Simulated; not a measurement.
**Single-point calculation of PN**

The run: single-point calculation of PN. Method and program: RKS wB97M-V/def2-TZVPP.

The geometry comes from this level: PBE0-D4/def2-TZVPP.

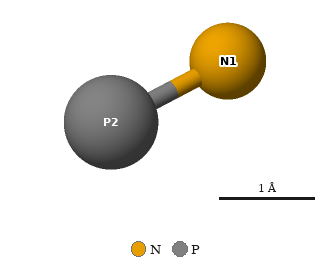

The input geometry (ball-and-stick view, seen at an oblique angle; atoms are numbered from 1 in the order of the input). Bond lengths as drawn: N–P 1.48 Å.

## The input
```yaml
crystal:
  periodic: [false, false, false]
  atoms:
    - { symbol: "N", position_ang: [0.0, 0.0, -0.01041363] }
    - { symbol: P, position_ang: [0.0, 0.0, 1.46881363] }
basis:
  gaussian: { orbitals: def2-TZVPP }
hamiltonian:
  xc: { name: wB97M-V }
```

Launch command:
```bash
dft run input.yaml --threads 2 --pin off --max-ram 5120MiB --backend cpu --events-out ev --progress --plain --runs-dir out
```

## Log
```
Engine: dft, x86_64-unknown-linux-gnu
Functional definition: wB97M-V
  parameter omega = 0.3/bohr
  parameter cx = 0.15
  parameter cx01 = 1.007
  parameter cx10 = 0.259
  parameter css00 = 0.443
  parameter css04 = -1.437
  parameter css10 = -4.535
  parameter css20 = -3.390
  parameter css43 = 4.278
  parameter cos00 = 1.000
  parameter cos10 = 1.358
  parameter cos20 = 2.924
  parameter cos21 = -8.812
  parameter cos60 = -1.390
  parameter cos61 = 9.142
  parameter b = 6.0
  parameter c = 0.01
  gx(w, u) = 1 - cx + cx01*u + cx10*w
  gss(w, u) = css00 + css04*u^4 + css10*w + css20*w^2 + css43*w^4*u^3
  gos(w, u) = cos00 + cos10*w + (cos20 + cos21*u)*w^2 + (cos60 + cos61*u)*w^6
  exchange = spin_sum(e_x_unif_sr(omega)*gx(b97_w, b97_u_x)) + cx*exact_x_sr(omega) + exact_x_lr(omega)
  correlation = spin_sum(e_c_pw_mod_same_spin*gss(b97_w, b97_u_same))
      + integral(e_c_pw_mod_opposite_spin*gos(b97_w_opposite, b97_u_opposite)) + vv10(b, c)
442 factors; their error is unknown
75 factors; integrals over basis functions are off by at most 1.2e-4 eV
mean field evaluation 1: about -10770.6754 eV, gradient 5.7e1 eV
mean field evaluation 2: about -10754.5380 eV, gradient 9.6e1 eV
mean field evaluation 4: about -10777.5764 eV, gradient 1.1e0 eV
mean field evaluation 8: about -10777.5792 eV, gradient 2.3e-2 eV
mean field evaluation 16: about -10777.5789 eV, gradient 4.1e-5 eV
mean field -10777.57893815 eV, -396.0687206716 hartree, gradient 4.1e-5 eV, S^2 0.000000; 0 other end points of the search recorded, 0 dependent functions left out
reference -10777.57896543 eV, -396.0687216743 hartree; 11, 11 occupied and 62, 62 virtual orbitals, 442 factors
Total energy: -10777.57896543 eV, -396.0687216743 hartree
```

## Results in brief

```json
{"quantity": "outcome", "value": "converged"}
{"quantity": "total energy", "value": "−10777.5790 eV"}
{"quantity": "SCF solution under orbital rotations", "value": "stable"}
{"quantity": "hardware", "value": "2 threads of Intel Xeon @ 2.50GHz (Skylake/Cascade Lake), 189 GiB of memory available, shared host"}
{"quantity": "wall time", "value": "3.3 s (CPU time 3.8 s)"}
{"quantity": "peak memory", "value": "0.13 GiB"}
```
